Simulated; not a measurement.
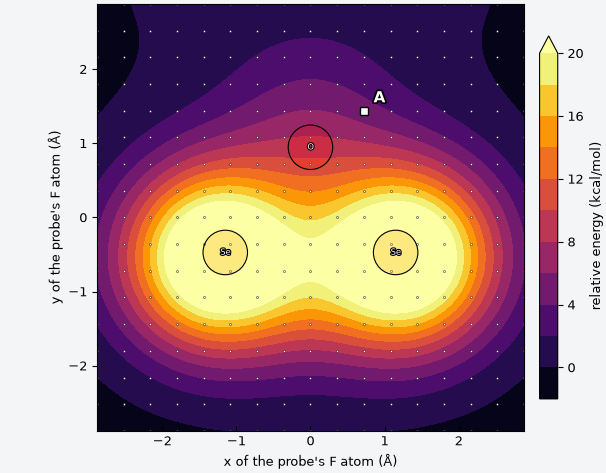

OSe₂ (SMILES o1[se][se]1) with the probe HF. The probe is moved over a plane parallel to the molecule's main plane, 2.30 Å above it. The first coordinate is: x of the probe's F atom; the second: y of the probe's F atom. Nothing is relaxed (molecule and probe rigid, the probe upright with F nearest the plane). Grid: 17 × 17 points; 153 points were computed and 136 follow by symmetry. Points are written as (first, second). Energies: kcal/mol, counted from molecule and probe far apart, each relaxed in its own basis (no counterpoise correction). Method: RHF/def2-SVPD.

In the figure: filled contours, dots at the grid points, labelled circles for the molecule's atoms, projected on the plane, one colour for all values above the top of the scale, the point A. Between grid points the surface is interpolated.

**Is A at rest? If not, where is it pushed?**

A, at (0.72 Å, 1.44 Å), is not a stationary point. The computed force is 0.27 eV/Å in the plane, pointing up and right in the picture (components 0.12 and 0.24 eV/Å).

Run time: the run behind this (5 atoms in its input) needed 16 min of wall time on one thread of Arm Neoverse V2. The command was `dft run input.yaml --threads 1 --pin off --max-ram 2560MiB --backend cpu --events-out ev --progress --plain --runs-dir out`. The host was shared, and the program was a development build.
